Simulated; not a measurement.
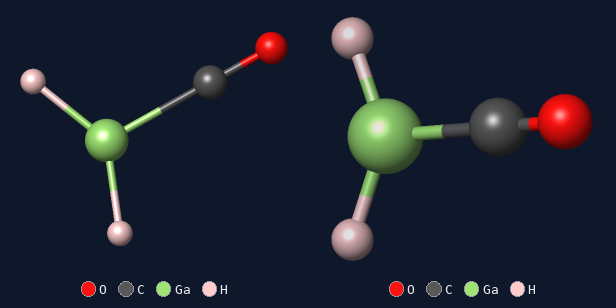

The same structure drawn twice, from different directions.

The species is neutral and a spin doublet. The geometry was computed by an optimisation with PBE0-D4/def2-TZVP. No frequency run is at hand to confirm it as a minimum.

### Which formula does it have?

CH₂GaO, 5 atoms: 1 carbon, 2 hydrogen, 1 gallium and 1 oxygen.

### Count the bonded pairs by element.

2 Ga–H, 1 C–O, 1 C–Ga. Sticks follow a distance rule.

Run time: the PBE0-D4/def2-TZVP run behind this (5 atoms in its input) took 29 s of wall time on 2 threads of Arm Neoverse V1. The host was shared, and the program was a development build.
